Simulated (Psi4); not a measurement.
# BeF2 (SMILES [F][Be][F]): PW6B95-D3(BJ)/def2-TZVP (sfX2C)

Aim: the energy change on altering one bond length of BeF2 at PW6B95-D3(BJ)/def2-TZVP (sfX2C), from 2 runs. 

The calculation is run with Psi4 1.11.

1 further run of the same task is left out (set aside as unsound or not needed).

### 1 The system as given

BeF2 has 3 atoms, charge 0, and is taken as a singlet. SMILES: `[F][Be][F]`. The shape comes from GFN2-xTB, which is rough for such elements, and wasn't checked as a minimum.

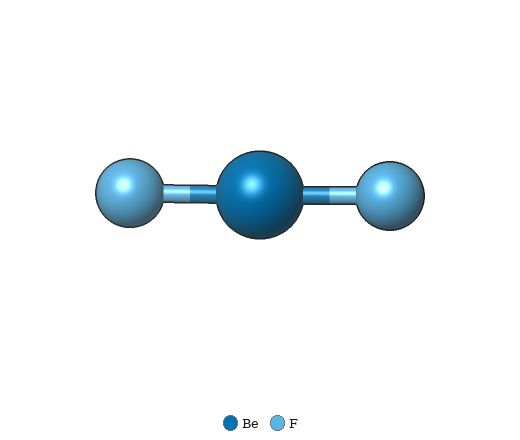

The structure, seen from a chosen angle (beryllium blue, fluorine blue).

### 2 A single-point energy at PW6B95-D3(BJ)/def2-TZVP (sfX2C)

bef2.xyz reads:

```xyz
3
BeF2
Be    -0.002860    -0.001640    -0.000220
F     -0.015000    -0.019520     1.368760
F      0.017860     0.021150    -1.368540
```

calc.py reads:

```python
import psi4

psi4.set_memory(1600000000)
psi4.set_num_threads(1)
psi4.core.set_output_file('psi4.out', False)

with open('bef2.xyz') as f:
    atoms = ''.join(f.readlines()[2:])
m = psi4.geometry('0 1\n' + atoms + 'symmetry c1\nno_reorient\nno_com')

psi4.set_options({
    'basis': 'def2-TZVP',
    'scf_type': 'direct',
    'relativistic': 'x2c',
})

energy_value = psi4.energy("PW6B95-D3BJ")
print(f'total energy {energy_value:.8f} hartree = {energy_value * 27.211386:.5f} eV')
```

Started as:

```
python calc.py
```

psi4.out, cut to the lines that bear on the results:

```text
[...]
  Running in c1 symmetry.
[...]
  Nuclear repulsion =   43.489081223985373
[...]
  Multiplicity = 1
[...]
  Nalpha       = 11
  Nbeta        = 11
[...]
    Number of basis functions: 81
[...]
    WARNING: The X2C and Dirac Hamiltonians have substatially different eigenvalues!
             This is probably caused by the recontraction of the basis set.
[...]
   @DF-RKS iter   1:  -214.90752304907957   -6.25332e-01   9.55968e-03 ADIIS/DIIS
[...]
   @RKS iter  11:  -215.08607749038509    4.58698e-10   7.92228e-07 DIIS
[...]
    Orbital Energies [Eh]
    ---------------------
    Doubly Occupied:
       1A    -24.871700     2A    -24.871615     3A     -4.149141
       4A     -1.215399     5A     -1.206905     6A     -0.506455
       7A     -0.495356     8A     -0.464316     9A     -0.464316
      10A     -0.439867    11A     -0.439866
[...]
  @RKS Final Energy:  -215.08607749038509
   => Energetics <=
    Nuclear Repulsion Energy =             43.4890812239853730
    One-Electron Energy =                -385.9597634369746402
    Two-Electron Energy =                 145.1723441842102318
    DFT Exchange-Correlation Energy =     -17.7874256996318465
    Empirical Dispersion Energy =          -0.0003137619741921
    VV10 Nonlocal Energy =                  0.0000000000000000
    Total Energy =                       -215.0860774903850938
[...]
 Multipole Moments:
 ------------------------------------------------------------------------------------
     Multipole            Electronic (a.u.)      Nuclear  (a.u.)        Total (a.u.)
 ------------------------------------------------------------------------------------
 L = 1.  Multiply by 2.5417464519 to convert [e a0] to [Debye]
 Dipole X            :         -0.0358893            0.0270231           -0.0088662
 Dipole Y            :         -0.0203972            0.0153257           -0.0050715
 Dipole Z            :         -0.0030408            0.0020787           -0.0009622
 Magnitude           :                                                    0.0102594
[...]
```

On the terminal:

```text
total energy -215.08607749 hartree = -5852.79028 eV
```

Run time: 6 s. Hardware: 1 thread of Intel Xeon 6975P-C (Granite Rapids), shared host; peak memory 0.53 GiB.

### 3 The distorted shape at the same level

run_ase.py reads:

```python
import numpy as np
from ase.calculators.psi4 import Psi4
from ase import Atoms

atoms = Atoms(['Be', 'F', 'F'], positions=[
    [-0.033941, -0.035826, 2.052293],
    [-0.046081, -0.053706, 3.421273],
    [0.017860, 0.021150, -1.368540],
])
calc = Psi4(atoms=atoms, method='pw6b95-d3bj2b', basis='def2-TZVP', memory='1600MB', num_threads=1, charge=0, multiplicity=1, label='calc')
calc.psi4.set_options({'scf_type': 'direct', 'relativistic': 'x2c'})
atoms.calc = calc

print(f'energy: {atoms.get_potential_energy():.6f} eV')
```

Started as:

```
python run_ase.py
```

calc.dat, cut to the lines that bear on the results:

```text
[...]
  Running in c1 symmetry.
[...]
  Nuclear repulsion =   28.428500978066964
[...]
  Multiplicity = 1
[...]
  Nalpha       = 11
  Nbeta        = 11
[...]
    Number of basis functions: 81
[...]
    WARNING: The X2C and Dirac Hamiltonians have substatially different eigenvalues!
             This is probably caused by the recontraction of the basis set.
[...]
   @DF-RKS iter   1:  -214.51527964527421   -4.93786e-01   1.10784e-02 ADIIS/DIIS
[...]
   @RKS iter  16:  -214.83121633464182   -7.26740e-07   5.58650e-07 DIIS
[...]
    Orbital Energies [Eh]
    ---------------------
    Doubly Occupied:
       1A    -24.949840     2A    -24.748237     3A     -4.315202
       4A     -1.285679     5A     -1.032188     6A     -0.575794
       7A     -0.524075     8A     -0.524075     9A     -0.294693
      10A     -0.294693    11A     -0.288627
[...]
  @RKS Final Energy:  -214.83121633464182
   => Energetics <=
    Nuclear Repulsion Energy =             28.4285009780669640
    One-Electron Energy =                -356.0131848618571553
    Two-Electron Energy =                 130.3954653396165781
    DFT Exchange-Correlation Energy =     -17.6416472929773676
    Empirical Dispersion Energy =          -0.0003504974908240
    VV10 Nonlocal Energy =                  0.0000000000000000
    Total Energy =                       -214.8312163346418231
[...]
 Multipole Moments:
 ------------------------------------------------------------------------------------
     Multipole            Electronic (a.u.)      Nuclear  (a.u.)        Total (a.u.)
 ------------------------------------------------------------------------------------
 L = 1.  Multiply by 2.5417464519 to convert [e a0] to [Debye]
 Dipole X            :         -0.0532275            0.0081567           -0.0450708
 Dipole Y            :         -0.0540600            0.0080405           -0.0460195
 Dipole Z            :          2.9530454           -0.4219857            2.5310597
 Magnitude           :                                                    2.5318792
[...]
```

Standard output:

```text
energy: -5845.855158 eV
```

Wall time 6 s (1 thread of Intel Xeon 6975P-C (Granite Rapids), shared host); peak memory 0.49 GiB.

### 4 Outcome

At PW6B95-D3(BJ)/def2-TZVP (sfX2C):

```
                                                          quantity          value
                                         first shape: total energy  -215.08608 Eh
                                        first shape: dipole moment         0.03 D
                                          first shape: HOMO energy      -11.97 eV
                                          first shape: LUMO energy       -0.72 eV
                                        first shape: HOMO–LUMO gap       11.25 eV
                                    first shape: dispersion energy   -0.82 kJ/mol
                                     distorted shape: total energy  -214.83122 Eh
                                    distorted shape: dipole moment         6.44 D
                                      distorted shape: HOMO energy       -7.85 eV
                                      distorted shape: LUMO energy       -5.41 eV
                                    distorted shape: HOMO–LUMO gap        2.44 eV
                                distorted shape: dispersion energy   -0.92 kJ/mol
energy change with the Be1–F3 bond stretched from 1.369 to 3.422 Å       6.935 eV
```

One bond (distorted shape) is far stretched, which a spin-restricted single reference describes badly; a broken-symmetry solution may lie lower. With the Be1–F3 bond stretched from 1.369 to 3.422 Å the energy rises by 6.94 eV (669 kJ/mol). The first shape isn't relaxed at this level, so the change isn't measured from a minimum. A restricted reference can't describe the breaking bond well at this length.
